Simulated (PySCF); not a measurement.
Input

```
{"job": {"kind": "nmr", "xc": "PBE0", "basis": "pcSseg-1"}, "charge": 0, "multiplicity": 1}
C     -1.376572     2.644975     0.480309
C     -0.862640     1.563088     0.448448
C     -0.219981     0.272435     0.467441
C      0.145568    -0.115351     1.903645
Si     1.398022     0.384465    -0.612189
C      2.295162    -1.280908    -0.584627
C     -1.039195    -0.802875    -0.188540
C     -2.050880    -0.332732    -1.201343
O     -0.861932    -1.976445     0.051036
H     -1.834061     3.588582     0.501040
H      0.523023    -1.134481     1.922209
H      0.897828     0.556900     2.310142
H     -0.737950    -0.066418     2.539948
H      2.197572     1.459661    -0.015343
H      0.992505     0.764555    -1.971819
H      2.811073    -1.442032     0.358070
H      3.035576    -1.335225    -1.376483
H      1.596646    -2.102333    -0.721934
H     -1.615290     0.418697    -1.855213
H     -2.418560    -1.175816    -1.781674
H     -2.884835     0.128202    -0.673594
```

Command:

```sh
OMP_NUM_THREADS=1 python probes_run.py task.json out
```

Geometry: GFN2-xTB.

All numbers below come from PBE0/pcSseg-1, SCF density, gas phase, non-relativistic (PySCF 2.14.0).

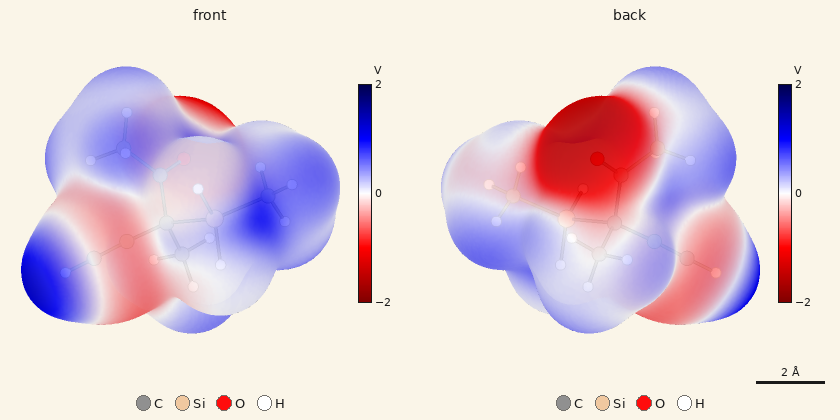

C₇H₁₂OSi. The electrostatic potential painted on the density surface at 0.001 e/bohr³, seen from the front and from behind; red is negative and blue positive.

### Where is the surface potential most negative and most positive?

The most negative region (about −1.5 V) lies over O9, the most positive (about +1.2 V) over H10. O9 is a likely acceptor of a hydrogen bond.

### What dipole moment does the calculation give?

Its dipole moment is 1.82 D.

Run time: the PBE0/pcSseg-1 NMR shielding run behind this (21 atoms in its input) took 94 s of wall time on one thread of Arm Neoverse N1, with a peak memory of 1 GiB. The host was shared, so the time is rough.
